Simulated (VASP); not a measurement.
## Ru under a change of volume

How do stress and energy of Ru follow a change of volume?

Program: VASP 6.6.1. Level of theory: PBEsol; plane waves and PAW (Ru_pv), in the first sound run; inputs show where later runs differ. Results are calculated unless marked as measured.

### Step 1. The starting structure

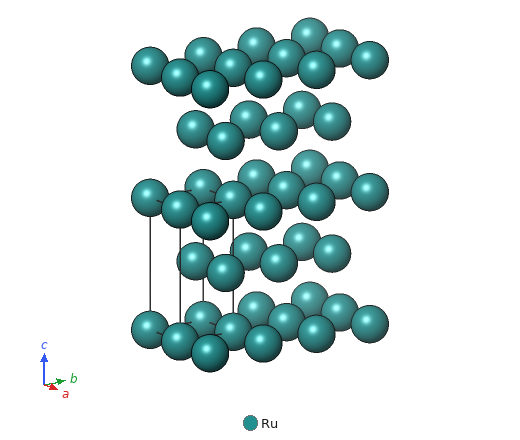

The starting structure, seen slightly off an axis (ruthenium teal). 2×3×2 cells are drawn. Some periodic images of atoms are drawn too.

Coordinates:

```
Ru
1.0
     2.70000    0.00000    0.00000
    -1.35000    2.33827    0.00000
     0.00000    0.00000    4.27680
Ru
2
Direct
  0.00000 0.00000 0.00000
  0.33333 0.66667 0.50000
```

### Step 2. Relax the crystal, PBEsol

The series starts from the cell that this level prefers, so that zero strain is near zero stress.

This step took 2 runs in a row; the last is shown.

Level: PBEsol; plane waves and PAW (Ru_pv).

Input file INCAR:

```
SYSTEM = Ru
PREC = Accurate
ENCUT = 450
EDIFF = 1E-07
NELM = 120
ISMEAR = 1
SIGMA = 0.15
LREAL = .FALSE.
ALGO = Normal
GGA = PS
NBANDS = 20
LASPH = .TRUE.
LORBIT = 11
LWAVE = .FALSE.
LCHARG = .FALSE.
KPAR = 8
IBRION = 2
NSW = 40
ISIF = 3
EDIFFG = -0.005
POTIM = 0.4
```

Input file POSCAR:

```
Ru
1.0
    2.6904849020      0.0000000000      0.0000000000
   -1.3452424510      2.3300282736      0.0000000000
    0.0000000000      0.0000000000      4.2469971268
Ru
2
Direct
    0.0000000000      0.0000000000      0.0000000000
    0.3333333333      0.6666666667      0.5000000000
```

Input file KPOINTS:

```
Automatic mesh
0
Gamma
25 25 14
0 0 0
```

The projector-augmented-wave data sets are Ru_pv (PBE family, release 64).

On the command line:

```
$ mpirun -np 8 vasp_std
```

Output:

```text
[banner, memory and clock lines left out]
running    8 mpi-ranks, on    1 nodes
[...]
|                                                                             |
|           W    W    AA    RRRRR   N    N  II  N    N   GGGG   !!!           |
|           W    W   A  A   R    R  NN   N  II  NN   N  G    G  !!!           |
|           W    W  A    A  R    R  N N  N  II  N N  N  G       !!!           |
|           W WW W  AAAAAA  RRRRR   N  N N  II  N  N N  G  GGG   !            |
|           WW  WW  A    A  R   R   N   NN  II  N   NN  G    G                |
|           W    W  A    A  R    R  N    N  II  N    N   GGGG   !!!           |
|                                                                             |
|     For optimal performance we recommend to set                             |
|       NCORE = 2 up to number-of-cores-per-socket                            |
|     NCORE specifies how many cores store one orbital (NPAR=cpu/NCORE).      |
|     This setting can greatly improve the performance of VASP for DFT.       |
[...]
|     You enforced a specific xc type in the INCAR file but a different       |
|     [... a line on the potential file left out ...]
|     I HOPE YOU KNOW WHAT YOU ARE DOING!                                     |
|                                                                             |

 LDA part: xc-table for (Slater+PW92), standard interpolation
 POSCAR, INCAR and KPOINTS ok, starting setup
[...]
entering main loop
       N       E                     dE             d eps       ncg     rms          rms(c)
DAV:   1     0.263570375610E+03    0.26357E+03   -0.15699E+04 20824   0.138E+03
DAV:   2    -0.163578757262E+02   -0.27993E+03   -0.27219E+03 21420   0.435E+02
DAV:   3    -0.218848912690E+02   -0.55270E+01   -0.54830E+01 24012   0.684E+01
DAV:   4    -0.219300650424E+02   -0.45174E-01   -0.45119E-01 25556   0.597E+00
[...]
DAV:  10    -0.203424910047E+02    0.16781E-04   -0.19016E-04 23364   0.140E-01    0.258E-02
DAV:  11    -0.203424929295E+02   -0.19249E-05   -0.49326E-06 24200   0.211E-02    0.157E-03
DAV:  12    -0.203424928909E+02    0.38629E-07   -0.25942E-07 21120   0.472E-03
   1 F= -.20342493E+02 E0= -.20342584E+02  d E =-.203425E+02
[...]
reached required accuracy - stopping structural energy minimisation
```

Elapsed: 25 s, on 8 MPI ranks of AMD EPYC 7R43, shared host; peak memory 1.9 GiB.

The logs omit lines about the potential files and the build; timing stands in the text.

Parts of OUTCAR (step 2):

```text
  Total        0.0009592      0.0009592      0.0036008      0.0000000      0.0000000      0.0000000
  in kB        0.0577255      0.0577255      0.2166858      0.0000000      0.0000000      0.0000000
  external PRESSURE =       0.1107123 kB  Pullay stress =       0.0000000 kB

 POSITION                                       TOTAL-FORCE (eV/Angst)
 -----------------------------------------------------------------------------------
      0.00000      0.00000      0.00000         0.000000      0.000000      0.000000
     -0.00000      1.55335      2.12350        -0.000000      0.000000      0.000000
 -----------------------------------------------------------------------------------
    total drift:                                0.000000     -0.000000     -0.000000

  FREE ENERGIE OF THE ION-ELECTRON SYSTEM (eV)
  ---------------------------------------------------
  free  energy   TOTEN  =       -20.3424928909 eV

  energy  without entropy=      -20.3427655113  energy(sigma->0) =      -20.34258376

 reached required accuracy - stopping structural energy minimisation

[... 3 further parts left out ...]
[key lines of the parts left out:]
E-fermi :  13.0489
```

Read from the output:

| Item | Value |
| --- | --- |
| energy(sigma→0) of the program | -20.3426 eV |
| stress, compression positive | xx, yy, zz 0.01, 0.01, 0.02 GPa |
| volume | 26.624 Å³ |
| ionic steps | 1 |

### Step 3. Relax at fixed volume, PBEsol

One member in full: the volume is scaled by 1.02, and shape and atoms relax at that volume.

Level: PBEsol; plane waves and PAW (Ru_pv).

INCAR, as its differences from that of step 2:

```diff
@@ -15,7 +15,7 @@
 LCHARG = .FALSE.
-KPAR = 8
+KPAR = 2
 IBRION = 2
 NSW = 40
-ISIF = 3
-EDIFFG = -0.005
+ISIF = 4
+EDIFFG = -0.004
 POTIM = 0.4
```

Input file POSCAR:

```
Ru
1.0
    2.7083032021      0.0000000000      0.0000000000
   -1.3541516010      2.3454593741      0.0000000000
    0.0000000000      0.0000000000      4.2751237553
Ru
2
Direct
    0.0000000000      0.0000000000      0.0000000000
    0.3333333333      0.6666666667      0.5000000000
```

KPOINTS is that of step 2.

On the command line:

```
$ mpirun -np 2 vasp_std
```

Output:

```text
[banner, memory and clock lines left out]
running    2 mpi-ranks, on    1 nodes
[...]
[... a notice as in an earlier step ...]

 LDA part: xc-table for (Slater+PW92), standard interpolation
 POSCAR, INCAR and KPOINTS ok, starting setup
[...]
entering main loop
       N       E                     dE             d eps       ncg     rms          rms(c)
DAV:   1     0.262918798596E+03    0.26292E+03   -0.15673E+04 20812   0.137E+03
DAV:   2    -0.163738694979E+02   -0.27929E+03   -0.27168E+03 21440   0.434E+02
DAV:   3    -0.219017898740E+02   -0.55279E+01   -0.54878E+01 23928   0.682E+01
DAV:   4    -0.219476749965E+02   -0.45885E-01   -0.45836E-01 25932   0.600E+00
[...]
DAV:  10    -0.203320697903E+02    0.15968E-04   -0.17726E-04 23280   0.134E-01    0.235E-02
DAV:  11    -0.203320723679E+02   -0.25776E-05   -0.43600E-06 24476   0.194E-02    0.130E-03
DAV:  12    -0.203320723300E+02    0.37965E-07   -0.14344E-07 15436   0.359E-03
   1 F= -.20332072E+02 E0= -.20332171E+02  d E =-.203321E+02
[...]
DAV:   3    -0.203320873978E+02    0.69945E-04   -0.18991E-04 23036   0.938E-02    0.127E-02
DAV:   4    -0.203320874910E+02   -0.93201E-07   -0.54895E-06 23492   0.286E-02    0.243E-03
DAV:   5    -0.203320873876E+02    0.10333E-06   -0.23425E-07 17760   0.352E-03    0.847E-04
DAV:   6    -0.203320873871E+02    0.49522E-09   -0.10422E-08 13808   0.101E-03
   2 F= -.20332087E+02 E0= -.20332194E+02  d E =-.150572E-04
 trial-energy change:   -0.000015  1 .order   -0.000015   -0.000067    0.000036
 step:   0.6476(harm=  0.6476)  dis= 0.00000  next Energy=   -20.332094 (dE=-0.217E-04)
[...]
N       E                     dE             d eps       ncg     rms          rms(c)
DAV:   1    -0.203321485525E+02   -0.61165E-04   -0.20247E-03 21308   0.354E-01    0.462E-02
DAV:   2    -0.203321018472E+02    0.46705E-04   -0.63637E-05 21648   0.683E-02    0.175E-02
DAV:   3    -0.203320934224E+02    0.84249E-05   -0.23590E-05 22896   0.330E-02    0.448E-03
DAV:   4    -0.203320936205E+02   -0.19812E-06   -0.68181E-07 23220   0.101E-02    0.863E-04
DAV:   5    -0.203320936405E+02   -0.19966E-07   -0.28441E-08 12752   0.124E-03
   3 F= -.20332094E+02 E0= -.20332197E+02  d E =-.213105E-04
[...]
reached required accuracy - stopping structural energy minimisation
```

Elapsed: 2.7 min, on 2 MPI ranks; peak memory 0.47 GiB.

From OUTCAR (step 3):

```text
  Total       -1.1153755     -1.1153755     -1.1159105     -0.0000000      0.0000000     -0.0000000
  in kB      -65.8048346    -65.8048346    -65.8363963     -0.0000000      0.0000000     -0.0000000
  external PRESSURE =     -65.8153552 kB  Pullay stress =       0.0000000 kB

 POSITION                                       TOTAL-FORCE (eV/Angst)
 -----------------------------------------------------------------------------------
      0.00000     -0.00000      0.00000         0.000000     -0.000000      0.000000
     -0.00000      1.56411      2.13628        -0.000000      0.000000     -0.000000
 -----------------------------------------------------------------------------------
    total drift:                                0.000000     -0.000000     -0.000000

  FREE ENERGIE OF THE ION-ELECTRON SYSTEM (eV)
  ---------------------------------------------------
  free  energy   TOTEN  =       -20.3320936405 eV

  energy  without entropy=      -20.3324044963  energy(sigma->0) =      -20.33219726

[... 2 parts as in an earlier step ...]

[... 2 further parts left out ...]
[key lines of the parts left out:]
E-fermi :  12.6845
```

This run gave:

```
energy(sigma→0) of the program : -20.3322 eV
stress, compression positive   : xx, yy, zz -6.58, -6.58, -6.58 GPa
ionic steps                    : 3
```

### Step 4. The whole series

The other members went through these steps as far as the tables show, with the same cutoff and, step by step, the same mesh; 9 runs are not shown. The session took 1.00 core hours (wall time by ranks) on a shared machine.

| volume over the relaxed volume | volume (Å³/atom) | pressure (GPa) | energy above the unstrained row (meV/atom) |
| --- | --- | --- | --- |
| 0.940 | 12.513 | 25.109 | 60.165 |
| 0.960 | 12.780 | ? | ? |
| 0.980 | 13.046 | 7.424 | 6.440 |
| 0.990 | 13.179 | 3.614 | 1.681 |
| 1 | 13.312 | 0.011 | 0.000 |
| 1.010 | 13.445 | -3.383 | 1.224 |
| 1.020 | 13.578 | -6.582 | 5.193 |
| 1.040 | 13.845 | -12.442 | 20.730 |
| 1.060 | 14.111 | -17.646 | 45.465 |

### Step 5. Stress from the known rows

A least-squares cubic through the 8 rows shown, with u the logarithm of the volume ratio: pressure = − 931.2 u³ + 850.4 u² − 349.4 u + 0.01155 (GPa), r.m.s. residual 0.0015 GPa.

At u = -0.04082 this predicts 15.756 GPa.

### Step 6. Checking the prediction

The calculation gives 15.754 GPa, so the prediction is 0.002 GPa too high.

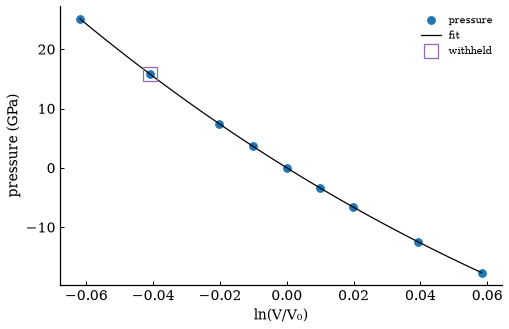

The rows, the fit and the withheld row.

A cubic of the pressure in ln(V/V₀) through all rows has the slope −B at V₀: B = 349 GPa, and its curvature gives B′ = 4.9.

### Step 7. What came out

```json
{
 "error of the predicted pressure": "0.002 GPa",
 "bulk modulus": "349 GPa"
}
```

In words: The slope of the energy gives 0.24 GPa at the relaxed volume where the pressure column has 0.01 GPa, a mark of the finite basis or of the smearing. These are static values: temperature and zero-point motion are left out. In a metal the slopes also depend on mesh and smearing, which were held through the series.

[Lines on the potential files, build, host, timing and source positions are cut from VASP's logs without a mark.]

[Logs are printed without paths, hosts, clocks, repeated set-up lines and the standing remarks that a program may print on its own settings, such as how far it seeks lower states.]

[Hosts, paths, dates, database ids (printed as entryN), source tags and the programs' standing remarks are cut or masked in the printed files.]

[In band tables of VASP the shares of atoms and orbitals are scaled to a sum of 1 inside the atoms' spheres.]
